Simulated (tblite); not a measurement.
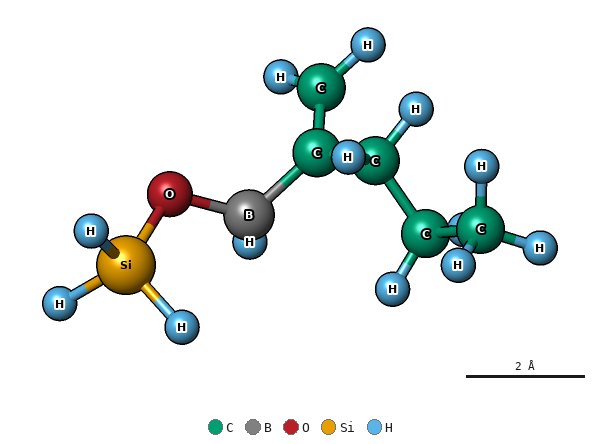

The input geometry (ball-and-stick view, seen at a tilt).

**Geometry relaxation, with input and output: C$_{5}$H$_{13}$BOSi**

- system: C$_{5}$H$_{13}$BOSi, SMILES C=C(BO[SiH3])CCC
- method: GFN2-xTB geometry optimisation, gas phase (tblite 0.8.0)

It belongs to a series of runs on one base structure; here: H on C replaced by nPr.

The program's output:
```
step      E/eV     max force
  0    -663.41704    3.639
  1    -663.86848    2.624
  2    -664.22026    1.955
  3    -664.34140    1.246
  4    -664.41670    0.642
  5    -664.45149    0.606
  6    -664.50096    0.683
  7    -664.54004    0.561
  8    -664.57184    0.416
  9    -664.59722    0.387
 10    -664.62604    0.472
 11    -664.65950    0.490
 12    -664.69677    0.406
 13    -664.73124    0.389
 14    -664.76017    0.377
 15    -664.78729    0.424
 16    -664.81020    0.375
 17    -664.82678    0.275
 18    -664.84042    0.237
 19    -664.85091    0.240
 20    -664.86040    0.235
 21    -664.86984    0.211
 22    -664.88028    0.291
 23    -664.89253    0.262
 24    -664.90449    0.285
 25    -664.91499    0.216
 26    -664.92142    0.187
 27    -664.92774    0.169
 28    -664.93301    0.189
 29    -664.93849    0.159
 30    -664.94192    0.117
 31    -664.94435    0.122
 32    -664.94668    0.117
 33    -664.94927    0.112
 34    -664.95178    0.110
 35    -664.95429    0.112
 36    -664.95709    0.121
 37    -664.96037    0.108
 38    -664.96389    0.141
 39    -664.96697    0.128
 40    -664.96962    0.123
 41    -664.97192    0.122
 42    -664.97492    0.127
 43    -664.97789    0.127
 44    -664.98128    0.122
 45    -664.98379    0.101
 46    -664.98562    0.098
 47    -664.98734    0.112
 48    -664.98940    0.111
 49    -664.99159    0.107
 50    -664.99388    0.113
 51    -664.99528    0.113
 52    -664.99686    0.090
 53    -664.99811    0.077
 54    -664.99912    0.061
 55    -664.99988    0.062
 56    -665.00059    0.057
 57    -665.00135    0.066
 58    -665.00218    0.062
 59    -665.00296    0.054
 60    -665.00361    0.051
 61    -665.00417    0.061
 62    -665.00474    0.050
 63    -665.00536    0.065
 64    -665.00607    0.060
 65    -665.00685    0.074
 66    -665.00775    0.093
 67    -665.00877    0.084
 68    -665.00985    0.066
 69    -665.01084    0.098
 70    -665.01173    0.099
 71    -665.01259    0.084
 72    -665.01337    0.075
 73    -665.01402    0.048
 74    -665.01457    0.065
 75    -665.01511    0.060
 76    -665.01579    0.072
 77    -665.01648    0.055
 78    -665.01714    0.057
 79    -665.01788    0.067
 80    -665.01893    0.088
 81    -665.02048    0.120
 82    -665.02239    0.110
 83    -665.02433    0.160
 84    -665.02610    0.101
 85    -665.02826    0.128
 86    -665.03051    0.141
 87    -665.03302    0.161
 88    -665.03470    0.095
 89    -665.03617    0.092
 90    -665.03744    0.086
 91    -665.03834    0.065
 92    -665.03883    0.051
 93    -665.03929    0.049
 94    -665.03987    0.051
 95    -665.04041    0.042
 96    -665.04073    0.036
 97    -665.04104    0.036
 98    -665.04134    0.038
 99    -665.04161    0.033
100    -665.04180    0.032
101    -665.04195    0.029
102    -665.04211    0.031
103    -665.04232    0.039
104    -665.04256    0.047
105    -665.04278    0.044
106    -665.04295    0.028
107    -665.04309    0.032
108    -665.04324    0.044
109    -665.04345    0.045
110    -665.04370    0.060
111    -665.04397    0.034
112    -665.04420    0.031
113    -665.04439    0.037
114    -665.04461    0.039
115    -665.04495    0.047
116    -665.04540    0.050
117    -665.04594    0.057
118    -665.04662    0.056
119    -665.04692    0.181
120    -665.04816    0.060
121    -665.04895    0.068
122    -665.04953    0.138
123    -665.05011    0.065
124    -665.05057    0.044
125    -665.05089    0.049
126    -665.05124    0.069
127    -665.05190    0.048
128    -665.05225    0.041
129    -665.05274    0.050
130    -665.05332    0.050
131    -665.05361    0.049
132    -665.05377    0.055
133    -665.05402    0.040
134    -665.05429    0.047
135    -665.05466    0.057
136    -665.05511    0.056
137    -665.05560    0.052
138    -665.05601    0.047
139    -665.05661    0.057
140    -665.05713    0.048
141    -665.05766    0.045
142    -665.05814    0.047
143    -665.05860    0.045
144    -665.05904    0.049
145    -665.05950    0.050
146    -665.05999    0.046
147    -665.06052    0.050
148    -665.06111    0.054
149    -665.06179    0.075
150    -665.06252    0.072
151    -665.06316    0.052
152    -665.06359    0.038
153    -665.06384    0.037
154    -665.06401    0.039
155    -665.06418    0.034
156    -665.06441    0.030
157    -665.06462    0.032
158    -665.06486    0.027
159    -665.06507    0.030
160    -665.06526    0.034
161    -665.06548    0.042
162    -665.06582    0.050
163    -665.06628    0.051
164    -665.06681    0.047
165    -665.06735    0.047
166    -665.06791    0.057
167    -665.06852    0.071
168    -665.06923    0.068
169    -665.07003    0.068
170    -665.07084    0.060
171    -665.07149    0.097
172    -665.07206    0.073
173    -665.07262    0.050
174    -665.07337    0.067
175    -665.07371    0.062
176    -665.07400    0.032
177    -665.07420    0.020
178    -665.07430    0.020
179    -665.07441    0.017
180    -665.07447    0.020
181    -665.07452    0.017
182    -665.07456    0.016
183    -665.07462    0.017
184    -665.07467    0.016
185    -665.07473    0.018
186    -665.07480    0.020
187    -665.07489    0.023
188    -665.07502    0.023
189    -665.07520    0.034
190    -665.07547    0.050
191    -665.07581    0.057
192    -665.07613    0.052
193    -665.07639    0.034
194    -665.07658    0.027
195    -665.07672    0.030
196    -665.07682    0.025
197    -665.07690    0.021
198    -665.07695    0.016
199    -665.07698    0.010
200    -665.07701    0.007
```

Trajectory as extended XYZ (Å, eV, eV/Å), 5 of the 201 frames kept, from step=0 to step=200:
```
21
Properties=species:S:1:pos:R:3:forces:R:3 step=0 energy=-663.41704
C     0.0205   -2.4702   -0.4331   -0.1020   1.2810   0.1090
C     0.1218   -1.1276   -0.2843    0.6720  -1.2150  -0.0670
B     1.4176   -0.3821   -0.8058    2.1520  -2.8880   0.5170
O     2.6333   -0.5124   -0.0004   -1.5700   2.9600  -0.8760
Si    3.3857    0.9660    0.3499    0.0380  -1.0390   0.3190
C    -0.9803   -0.4337    0.4008   -0.4500  -0.2520   1.4880
C    -1.6563    0.6328   -0.4156   -1.1020   0.2460  -0.3850
C    -2.7446    1.2121    0.4931   -0.5570  -0.0290   0.3270
H     0.7811   -3.0602   -0.9182   -0.1260   0.0440   0.0670
H    -0.8749   -2.9713   -0.0571    0.5040   0.0100  -0.2050
H     1.6085   -0.5365   -1.9787   -0.0220   0.9020   0.3150
H     4.6635    1.1445   -0.3548   -0.1900  -0.2490  -0.1470
H     3.7273    1.0607    1.7994   -0.3640  -0.3070  -0.4400
H     2.5293    2.1044   -0.0054   -0.0730  -0.0710   0.0070
H    -1.7605   -1.1906    0.6532    0.3700   0.3650  -0.0810
H    -0.6785    0.0105    1.3979    0.1270  -0.3270  -0.9770
H    -0.9980    1.4563   -0.7255   -0.0270  -0.5560  -0.2410
H    -2.1902    0.1469   -1.2841    0.9360   0.5930   0.5320
H    -2.9405    0.4554    1.2929   -0.2820   0.8240  -0.6200
H    -2.4145    2.1457    0.9894   -0.3720  -0.5090  -0.3820
H    -3.6594    1.3664   -0.1138    0.4390   0.2190   0.7390
21
Properties=species:S:1:pos:R:3:forces:R:3 step=50 energy=-664.99388
C    -0.0602   -2.5582   -0.5296   -0.0320   0.0030   0.0140
C     0.1243   -1.2614   -0.2925    0.0060   0.0040  -0.0440
B     1.3996   -0.5440   -0.8705    0.0630  -0.0030  -0.0020
O     2.0361    0.3670   -0.1569   -0.0080  -0.0110  -0.0090
Si    3.2859    1.2285    0.3749    0.0200  -0.0350   0.0110
C    -0.8561   -0.4888    0.5523   -0.0030  -0.0040  -0.0040
C    -1.6725    0.4610   -0.3314    0.0220   0.0020  -0.0050
C    -2.7137    1.2501    0.4556    0.0030   0.0010  -0.0240
H     0.6261   -3.1252   -1.1377   -0.0390   0.0210  -0.0030
H    -0.8863   -3.1079   -0.1064   -0.0330  -0.0530   0.0220
H     1.8329   -0.8609   -1.9261    0.0040  -0.0040   0.0200
H     4.4898    1.0349   -0.4398   -0.0120  -0.0130  -0.0080
H     3.5037    0.7334    1.7357    0.0120   0.0450  -0.0040
H     2.8302    2.6111    0.2927   -0.0450   0.0530   0.0320
H    -1.5368   -1.1675    1.0708   -0.0070  -0.0400   0.0080
H    -0.3108    0.0885    1.3022    0.0070   0.0410  -0.0220
H    -0.9859    1.1454   -0.8363   -0.0380   0.0080  -0.0070
H    -2.1790   -0.1317   -1.0994    0.0350   0.0430   0.0120
H    -3.3932    0.5666    0.9650    0.0370   0.0840   0.0040
H    -2.2464    1.8997    1.1958    0.0070  -0.1100  -0.0260
H    -3.2965    1.8763   -0.2189    0.0020  -0.0330   0.0340
21
Properties=species:S:1:pos:R:3:forces:R:3 step=100 energy=-665.04180
C    -0.3118   -2.5558   -0.7215    0.0090  -0.0090   0.0070
C     0.1519   -1.3763   -0.3075    0.0010   0.0110   0.0040
B     1.5828   -0.8689   -0.7171   -0.0120  -0.0050  -0.0050
O     2.0948    0.2073   -0.1518    0.0110   0.0150   0.0100
Si    3.0383    1.4010    0.3599   -0.0220  -0.0040   0.0110
C    -0.7265   -0.5020    0.5527   -0.0060   0.0030  -0.0050
C    -1.5417    0.4554   -0.3241   -0.0080   0.0110   0.0110
C    -2.5289    1.2721    0.5014   -0.0060   0.0080   0.0060
H     0.2673   -3.2022   -1.3591    0.0130   0.0080  -0.0050
H    -1.2849   -2.9249   -0.4313   -0.0040  -0.0140  -0.0040
H     2.2153   -1.4602   -1.5228    0.0040   0.0030  -0.0040
H     4.2232    1.5674   -0.4857    0.0050  -0.0190  -0.0250
H     3.4193    1.0165    1.7186   -0.0130   0.0110   0.0100
H     2.1996    2.5991    0.3074   -0.0160  -0.0090   0.0010
H    -1.4154   -1.1159    1.1385    0.0040  -0.0040  -0.0010
H    -0.1113    0.0823    1.2397    0.0060  -0.0120  -0.0010
H    -0.8598    1.1227   -0.8561   -0.0030  -0.0030   0.0050
H    -2.0848   -0.1275   -1.0725   -0.0060   0.0100   0.0100
H    -3.2182    0.6156    1.0292    0.0070  -0.0040  -0.0030
H    -2.0062    1.8784    1.2383    0.0130  -0.0020  -0.0100
H    -3.1120    1.9328   -0.1366    0.0210   0.0060  -0.0100
21
Properties=species:S:1:pos:R:3:forces:R:3 step=150 energy=-665.06252
C    -0.3466   -2.6232   -0.8516   -0.0090   0.0150  -0.0200
C     0.1703   -1.5094   -0.3303   -0.0260  -0.0600   0.0030
B     1.6631   -1.0979   -0.6137   -0.0300  -0.0230  -0.0610
O     2.1528    0.0618   -0.2286    0.0110   0.0200   0.0480
Si    2.5517    1.5184    0.3107    0.0120  -0.0120  -0.0140
C    -0.6939   -0.6241    0.5321   -0.0030   0.0070   0.0100
C    -1.3668    0.4747   -0.2985    0.0080   0.0040   0.0160
C    -2.1561    1.4351    0.5832    0.0130  -0.0040   0.0010
H     0.2323   -3.2699   -1.4894    0.0180   0.0000   0.0040
H    -1.3689   -2.9294   -0.6764    0.0250   0.0190   0.0210
H     2.3846   -1.8416   -1.1835   -0.0220  -0.0130  -0.0080
H     3.7079    1.9531   -0.4758   -0.0070   0.0230   0.0040
H     2.8790    1.3429    1.7246   -0.0110  -0.0100   0.0130
H     1.4210    2.4309    0.1250   -0.0100   0.0120   0.0020
H    -1.4660   -1.2158    1.0305   -0.0140  -0.0080  -0.0170
H    -0.0753   -0.1585    1.3021    0.0170   0.0490  -0.0030
H    -0.6021    1.0274   -0.8491   -0.0070  -0.0160   0.0040
H    -2.0360    0.0146   -1.0302    0.0320  -0.0100   0.0090
H    -2.9321    0.9043    1.1310    0.0010  -0.0120  -0.0040
H    -1.4977    1.9150    1.3039    0.0050   0.0130   0.0090
H    -2.6300    2.2084   -0.0168   -0.0030   0.0060  -0.0170
21
Properties=species:S:1:pos:R:3:forces:R:3 step=200 energy=-665.07701
C    -0.2977   -2.6822   -0.6822    0.0000  -0.0050   0.0020
C     0.1861   -1.4865   -0.3450    0.0040   0.0020   0.0030
B     1.5987   -1.0151   -0.8537   -0.0060  -0.0010  -0.0040
O     2.1750    0.0896   -0.4189   -0.0040  -0.0020   0.0030
Si    2.4850    1.4354    0.4038    0.0010   0.0060  -0.0020
C    -0.6313   -0.5671    0.5246    0.0010   0.0010  -0.0020
C    -1.3308    0.4954   -0.3289   -0.0030   0.0020  -0.0010
C    -2.1465    1.4583    0.5245    0.0000   0.0040   0.0000
H     0.2530   -3.3539   -1.3193   -0.0030   0.0020  -0.0020
H    -1.2550   -3.0404   -0.3313   -0.0010  -0.0020  -0.0010
H     2.1892   -1.6702   -1.6397    0.0050   0.0000  -0.0010
H     3.6933    1.9940   -0.2035    0.0060   0.0020   0.0020
H     2.6939    1.0495    1.8001    0.0010  -0.0010   0.0030
H     1.3584    2.3624    0.2723   -0.0020  -0.0010   0.0020
H    -1.3843   -1.1318    1.0802    0.0000  -0.0060  -0.0010
H     0.0232   -0.0669    1.2429    0.0000   0.0040   0.0040
H    -0.5797    1.0505   -0.8949   -0.0030  -0.0040  -0.0030
H    -1.9849   -0.0022   -1.0492   -0.0050  -0.0010   0.0000
H    -2.9188    0.9229    1.0732    0.0030  -0.0040   0.0020
H    -1.5074    1.9669    1.2434    0.0050   0.0020  -0.0040
H    -2.6282    2.2084   -0.0989   -0.0010   0.0030   0.0000
```

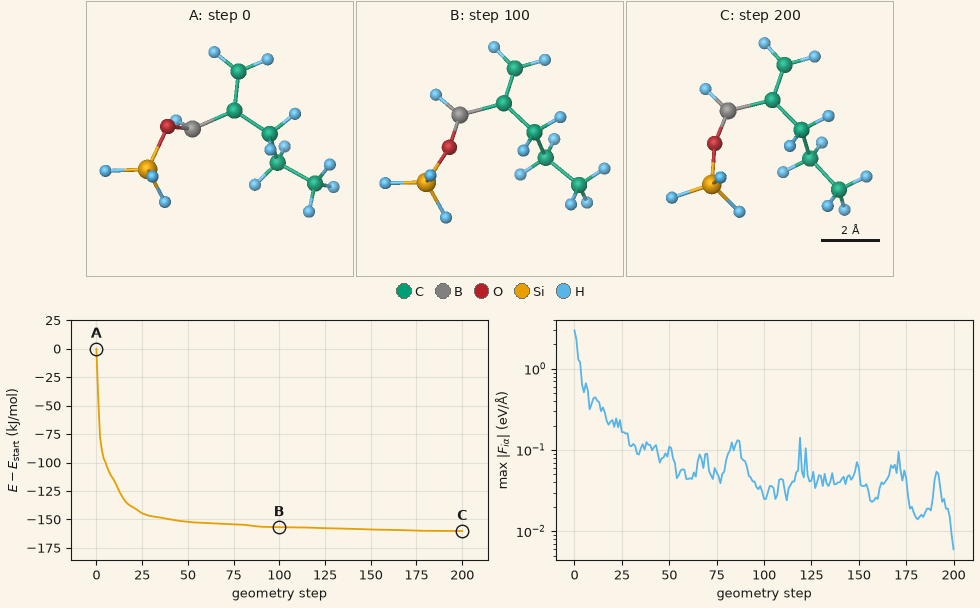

Frames of the relaxation (ball-and-stick view, seen at a tilt) above the curves, on which the letters mark them (steps are counted from 0).

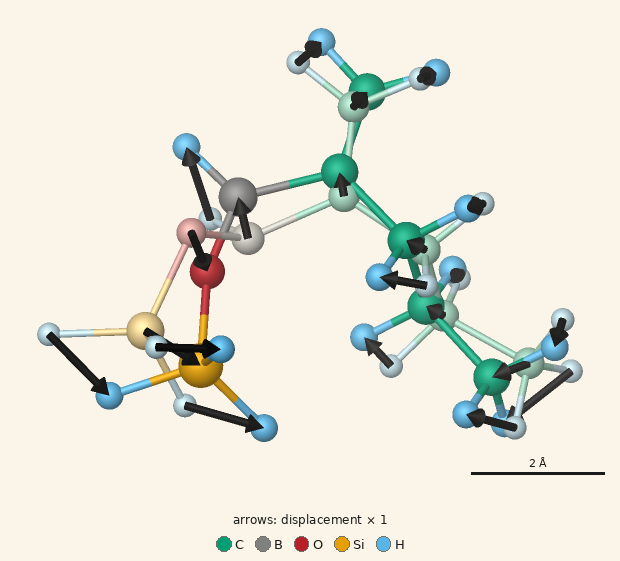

Start (faint) and end (solid) with the displacements as black arrows, at true length (ball-and-stick view, seen at a tilt). The two geometries are laid on each other by the best rigid fit. The energy falls by 160.2 kJ/mol in 200 geometry steps. Largest force component: 3 eV/Å at the start, 0.006 eV/Å at the end. The atom that moves furthest after the best rigid fit is H12 (1.33 Å). Largest moves by element: H 1.33 Å, Si 1.03 Å, O 0.88 Å, B 0.65 Å, C 0.63 Å. Distances before and after: B3–O4 1.464 → 1.320 Å, O4–Si5 1.695 → 1.608 Å, C6–H16 1.133 → 1.093 Å, C2–C6 1.472 → 1.507 Å. Among the angles that change: B3–O4–Si5 113.9° → 162.5°, O4–Si5–H12 113.1° → 105.5°, H12–Si5–H13 105.0° → 112.3°. (Atoms are counted from 1 in the order of the input.)

The run was set up as follows.

The input:
```
{"job": {"kind": "relax", "xc": "GFN2-xTB", "basis": "xTB"}, "charge": 0, "multiplicity": 1}
C      0.020500    -2.470200    -0.433100
C      0.121800    -1.127600    -0.284300
B      1.417600    -0.382100    -0.805800
O      2.633300    -0.512400    -0.000400
Si     3.385700     0.966000     0.349900
C     -0.980300    -0.433700     0.400800
C     -1.656300     0.632800    -0.415600
C     -2.744600     1.212100     0.493100
H      0.781100    -3.060200    -0.918200
H     -0.874900    -2.971300    -0.057100
H      1.608500    -0.536500    -1.978700
H      4.663500     1.144500    -0.354800
H      3.727300     1.060700     1.799400
H      2.529300     2.104400    -0.005400
H     -1.760500    -1.190600     0.653200
H     -0.678500     0.010500     1.397900
H     -0.998000     1.456300    -0.725500
H     -2.190200     0.146900    -1.284100
H     -2.940500     0.455400     1.292900
H     -2.414500     2.145700     0.989400
H     -3.659400     1.366400    -0.113800
```

The first line tells a small driver script what to run in tblite; the rest is the geometry in Å.

Launched with:
```bash
OMP_NUM_THREADS=1 python <driver script> task.json out
```

Key numbers:

- outcome: converged
- total energy: −665.0770 eV
- hardware: 1 CPU thread, shared host
- wall time: 2.8 s
- peak memory: 0.18 GiB

Hardware used: one thread of Arm Neoverse N1. The machine was shared with other jobs.
